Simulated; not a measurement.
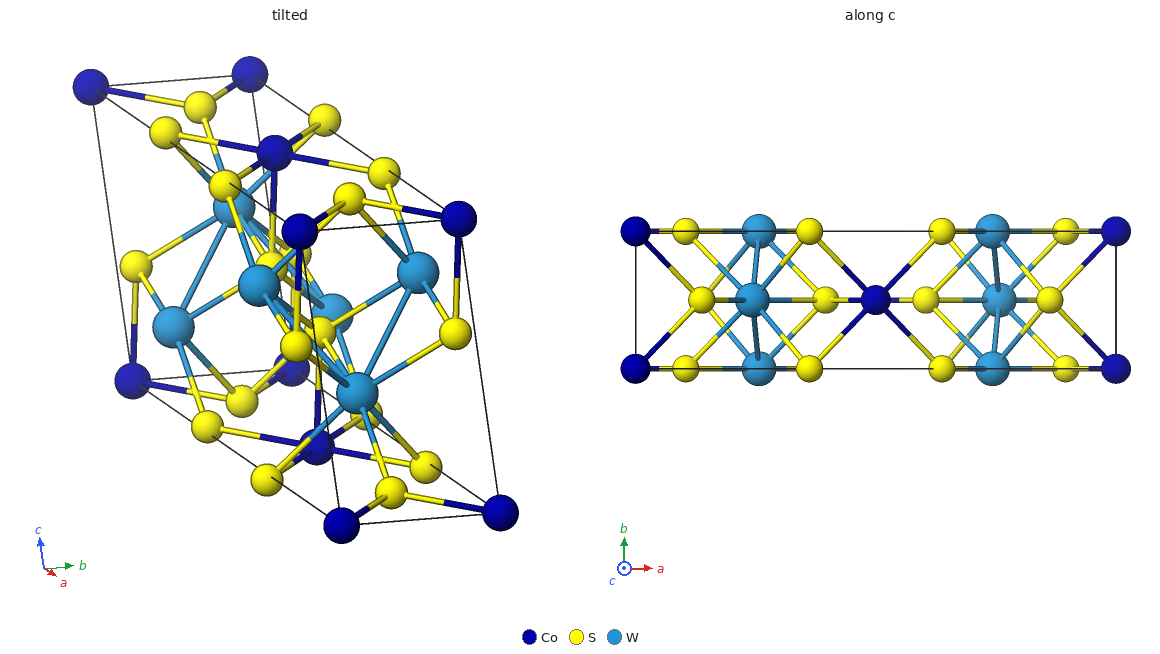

Drawn in the ball-and-stick manner and seen slightly off an axis and along the c axis. Thin lines show the conventional unit cell, with boundary atoms drawn in all their periodic places. Cell: a = 12.81 Å, b = 3.31 Å, c = 5.95 Å, α = 90.00°, β = 115.50°, γ = 90.00°.

Note that this is a generated cell, made by putting these elements into a known structure type (the compound may or may not exist in this form), and that it hasn't been relaxed. It went into a calculation with the program.

State composition, symmetry and coordination.

Answer. The stoichiometry is CoW2S4. It takes space group C2/m (No. 12) on a base-centred monoclinic lattice. Content of the cell: 2 Co, 4 W, 8 S (Z = 2). Around each Co lie six S in an octahedral arrangement at about 2.4 to 2.5 Å. W is linked to six S and two W (about 2.4 to 2.6 Å to S, 2.9 Å to W). S takes two kinds of site: 4i with three W and two Co (about 2.5 to 2.6 Å to W, 2.5 Å to Co); 4i with three W and one Co (about 2.4 Å to W, 2.4 Å to Co). Not all metal-metal contacts are counted. The bonds build a three-dimensional framework.

The numbers come from DFT, PAW plane waves, PBE, spin-orbit, using a 420 eV plane-wave basis, k-points about 0.36 Å⁻¹ apart, Gaussian smearing of 0.14 eV, no moments seeded, so the run stays non-magnetic, spinor wavefunctions.

Classify it as metallic or gapped, with the value.

Answer. A metal: bands cross the Fermi level.

Give the Bader charge of each element.

Answer. Co +0.61 e; W +1.30 e; S -0.83 to -0.78 e.

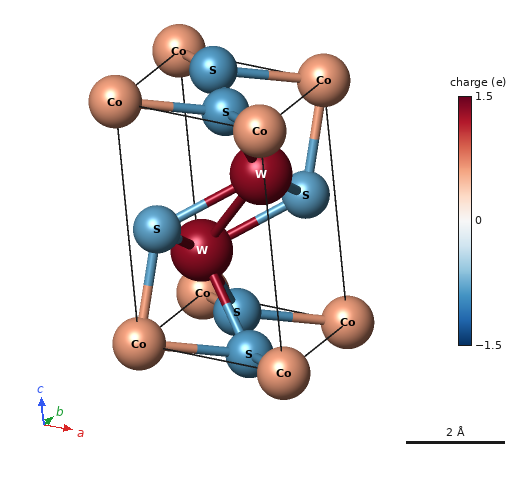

The atoms coloured by those charges. The run's cell of 7 atoms is drawn, so axes and origin can differ from the first picture.

Has the structure come to rest?

Answer. No. The largest force is 0.65 eV/Å, on W. The pressure is -5.8 GPa, so the cell would contract.

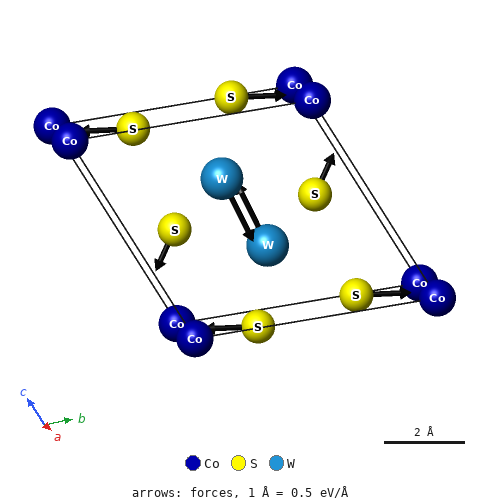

The forces as arrows. The run's cell of 7 atoms is drawn, so axes and origin can differ from the first picture.

Run time: the run behind this (7 atoms in its input) took 66 s on 4 threads (processor not recorded). The program was a development build.
